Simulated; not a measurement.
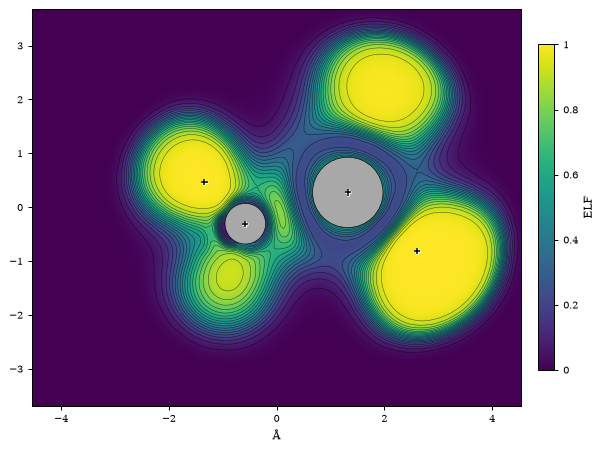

The ELF on a plane through atoms (crosses mark nuclei in the plane; grey discs cover the cores).

Theory: RKS PBE0-D4/def2-TZVPP.

Candidates:
A. CH4Sn···HCl
B. CH6AlClO
C. C2H7B···H2O

### Which system is this?

Candidate A: CH4Sn···HCl on the plane of atoms Sn1, C3 and H8, which holds Sn, C and H. C–Sn (1.99 Å): the ELF peaks at about 0.85 in the valence shell of C, 0.7 Å from its nucleus, and drops to about 0.20 between the two atoms. C–H (1.09 Å): the ELF climbs to about 1 towards the hydrogen, as it does in any bond to H; an ordinary covalent bond to hydrogen.

Time and hardware: 3 timed runs behind this (PBE0-D4/def2-TZVPP) took 4.7 to 6 s of wall time each, on 4 threads of Intel Xeon at 2.5 GHz. Shared hosts; development build.
